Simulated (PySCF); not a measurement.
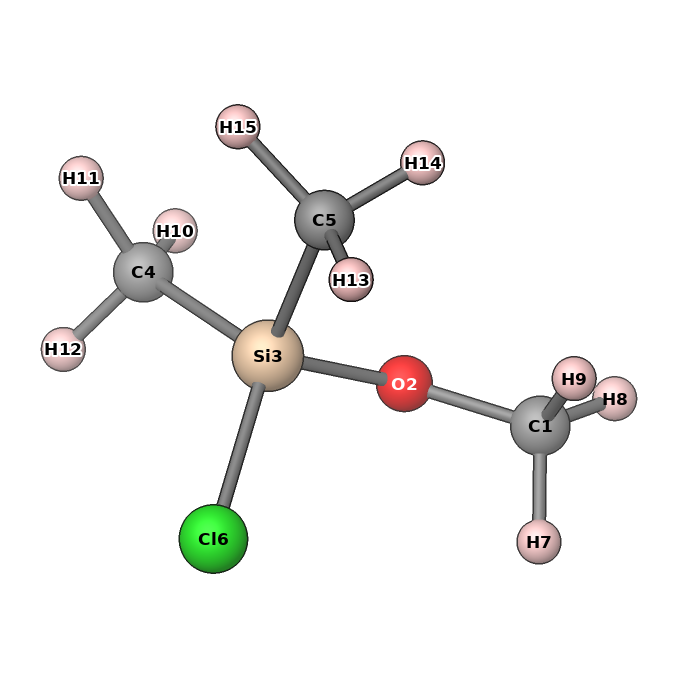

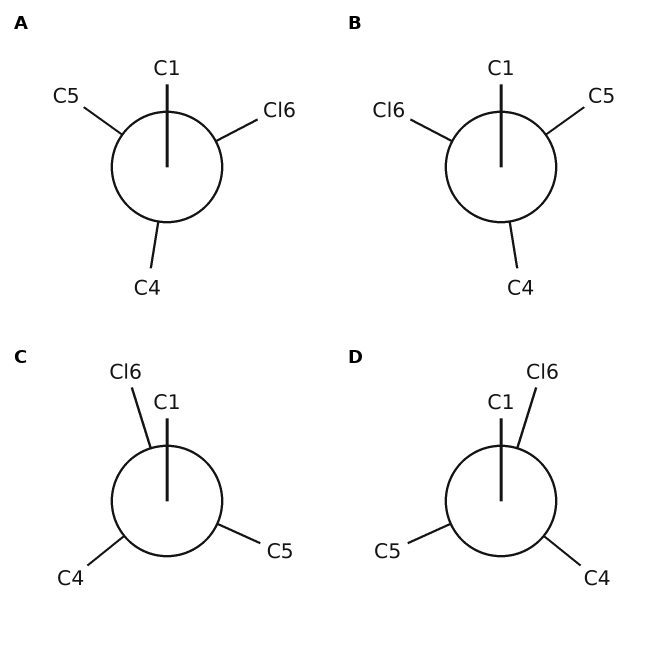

Depth is shown by fading: the farther an atom, the more it takes the colour of the background. Bonds that would overlap in a projection are set slightly apart. Geometry: a frame of a GFN2-xTB molecular-dynamics simulation, not a minimum.

Q: Which Newman projection shows the view along O2–Si3, with O2 in front?

A: B. The torsion angle C1–O2–Si3–Cl6 is −62°, synclinal (gauche).

The PBE0/pcSseg-1 NMR shielding run behind this (15 atoms in its input) took 50 s (wall time) on one thread (processor not recorded).
